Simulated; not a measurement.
A series of calculations on AlN2H6Cl

## 1. Relaxation

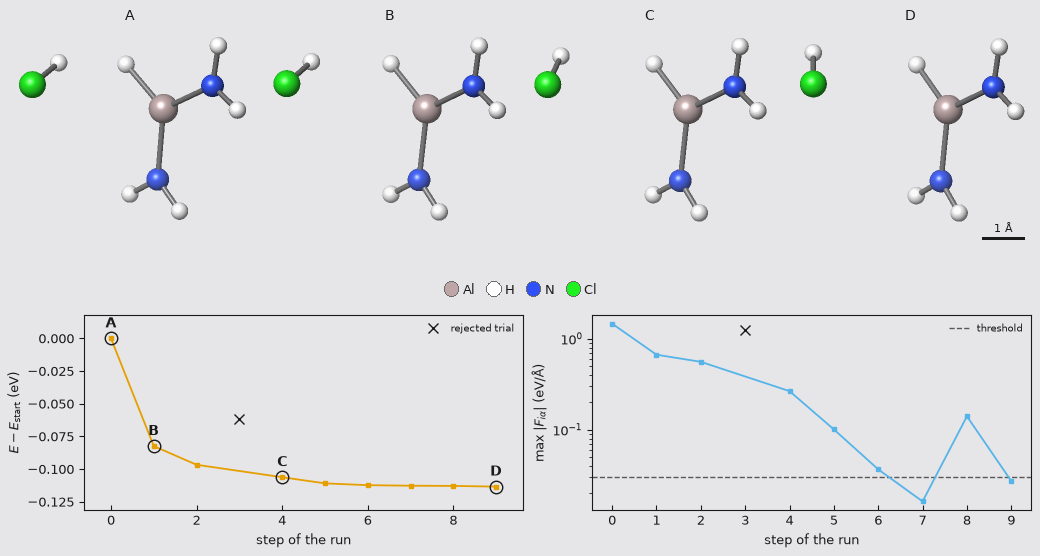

Frames of a relaxation of AlN2H6Cl, marked on the history of the run. A ball-and-stick model, seen at a tilt.

The run was meant to prepare an end point of a later path (reaction) calculation, from a guessed geometry; whether the relaxed structure still is that end point isn't judged here.

Method: RHF/def2-SVP.

Input
```yaml
crystal:
  periodic: [false, false, false]
  atoms:
    - { symbol: Al, position_ang: [0.003064, -0.121381, -0.123754] }
    - { symbol: H, position_ang: [0.000706, -0.122496, 1.443976] }
    - { symbol: "N", position_ang: [1.551819, -0.077591, -0.976328] }
    - { symbol: H, position_ang: [1.676324, -0.078164, -1.97026] }
    - { symbol: H, position_ang: [2.442977, 0.016673, -0.528346] }
    - { symbol: "N", position_ang: [-1.540676, -0.251894, -0.977455] }
    - { symbol: H, position_ang: [-2.431745, -0.332858, -0.526964] }
    - { symbol: H, position_ang: [-1.669744, -0.223156, -1.970471] }
    - { symbol: Cl, position_ang: [0.073128, 2.904078, 1.497408] }
    - { symbol: H, position_ang: [0.053948, 1.667189, 1.970193] }
basis:
  gaussian: { orbitals: def2-SVP }
hamiltonian:
  xc: hf
relax:
  f_tol: 0.03
  max_steps: 50
output:
  orbitals: {}
```

Launched with:
```bash
dft run input.yaml --threads 2 --pin off --max-ram 3072MiB --backend cpu --events-out ev --progress --plain --runs-dir out
```

**Describe the path.**

After 8 accepted moves (9 points after the start) the energy has fallen by 0.113 eV. Largest force component: 1.5 eV/Å at the start, 0.027 eV/Å at the end. The line search rejected the trial step at point 3 of the run, counted from 0. The forces were under the threshold at step 7 (counted from 0), but the run went on from there. The largest move after the best rigid fit is that of H10, 0.68 Å. Largest moves by element: H 0.68 Å, Cl 0.16 Å, Al 0.15 Å, N 0.09 Å. Near-neighbour distances that change, for instance: Al1–Cl9 3.433 → 3.619 Å, Cl9–H10 1.324 → 1.274 Å, Al1–H2 1.568 → 1.580 Å. From step 0 to 1: H10 moves most (0.19 Å), energy −0.082 eV. From step 1 to 4: H10 moves most (0.29 Å), energy −0.024 eV. From step 4 to 9: H10 moves most (0.21 Å), energy −0.007 eV.

Limits of the set-up: Hartree-Fock leaves out electron correlation.

## 2. Relaxation

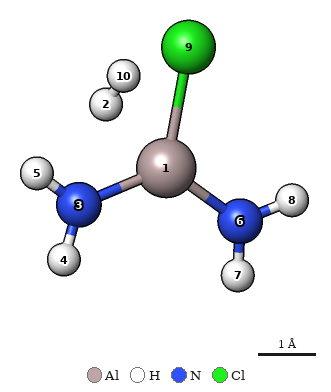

Starting structure of AlN$_{2}$H$_{6}$Cl. A ball-and-stick model, seen at a tilt.

The run was meant to prepare an end point of a later path (reaction) calculation, from a guessed geometry; whether the relaxed structure still is that end point isn't judged here.

Level of theory: RHF/def2-SVP.

Input
```yaml
crystal:
  periodic: [false, false, false]
  atoms:
    - { symbol: Al, position_ang: [0.012767, 0.713898, -0.556097] }
    - { symbol: H, position_ang: [0.083157, 0.053361, 2.124631] }
    - { symbol: "N", position_ang: [1.568039, -0.029123, -0.904325] }
    - { symbol: H, position_ang: [1.712847, -0.878401, -1.414704] }
    - { symbol: H, position_ang: [2.450797, 0.359736, -0.634331] }
    - { symbol: "N", position_ang: [-1.556382, 0.03488, -0.974849] }
    - { symbol: H, position_ang: [-1.737683, -0.884647, -1.325122] }
    - { symbol: H, position_ang: [-2.417162, 0.540918, -0.887938] }
    - { symbol: Cl, position_ang: [0.020354, 2.709853, 0.360422] }
    - { symbol: H, position_ang: [0.023065, 0.759926, 2.050313] }
basis:
  gaussian: { orbitals: def2-SVP }
hamiltonian:
  xc: hf
relax:
  f_tol: 0.03
  max_steps: 50
```

Launched with:
```bash
dft run input.yaml --threads 2 --pin off --max-ram 3072MiB --backend cpu --events-out ev --progress --plain --runs-dir out
```

**Predict the outcome.**

H10 moves most after the best rigid fit: 0.64 Å. Largest moves by element: H 0.64 Å, Cl 0.35 Å, Al 0.22 Å, N 0.15 Å. Near-neighbour distances that change, for instance: Al1–Cl9 2.196 → 2.115 Å, H2–H10 0.713 → 0.748 Å. After 6 geometry steps the energy has fallen by 16.2 kJ/mol. Largest force component: 1.5 eV/Å at the start, 0.026 eV/Å at the end.

The structure at the end:

```xyz
10

Al    0.0063    0.8012   -0.7575
H     0.0999   -0.0824    2.7395
N     1.5496   -0.0002   -1.0280
H     1.6744   -0.9226   -1.3965
H     2.4413    0.4121   -0.8309
N    -1.5521    0.0668   -1.1181
H    -1.7022   -0.8542   -1.4821
H    -2.4314    0.5274   -0.9827
Cl    0.0230    2.7711    0.0128
H     0.0511    0.6612    2.6814
```

After the run, drawn alike:

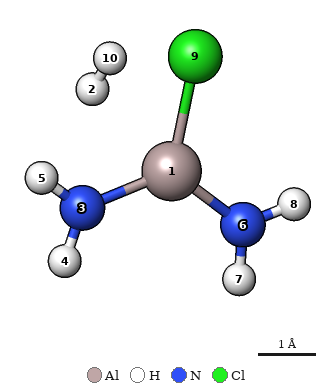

Limits of the set-up: the start holds two separate molecules, 2.6 Å apart at their closest, whose relative position is a soft coordinate and is computed without a dispersion correction; Hartree-Fock leaves out electron correlation.

## 3. Path

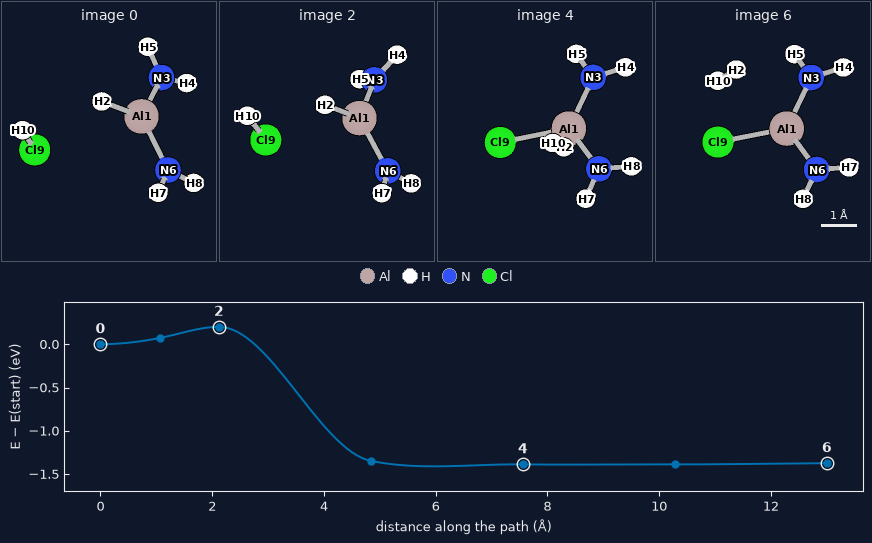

A nudged-elastic-band calculation for AlN2H6Cl, made up at the start of AlN$_{2}$H$_{5}$ and HCl. Images are numbered from 0 (start) to 6 (end). A ball-and-stick model, seen at a tilt.

Method: RHF/def2-SVP. Set-up: 5 movable images; climbing image; force threshold 0.05 eV/Å; iteration limit 60; starting path through a guess of the saddle point.

### Read off the barrier and say what moves.

Breaking: Al1–H2 (1.58 → 1.58 at the top → 3.61 Å), Cl9–H10 (1.27 → 1.27 at the top → 3.40 Å). Forming: Al1–Cl9 (3.62 → 3.23 at the top → 2.12 Å), H2–H10 (2.84 → 2.93 at the top → 0.75 Å). The energy climbs by 0.20 eV to image 2 and then falls by 1.58 eV, so the end point sits at −1.38 eV. Image 4 lies below both ends, at −1.39 eV, which points to an intermediate minimum that so few images don't resolve. The band converged in 46 iterations, with a climbing image at the top. At the top, the vibrational analysis gives one imaginary mode (277i cm⁻¹), as a transition state must have.

Limits of the set-up: the start holds two separate molecules, 2.8 Å apart at their closest, whose relative position is a soft coordinate and is computed without a dispersion correction; Hartree-Fock leaves out electron correlation.

The run took 3.2 min on 2 threads of Arm Neoverse V1, on a shared host, peak memory 0.18 GiB.
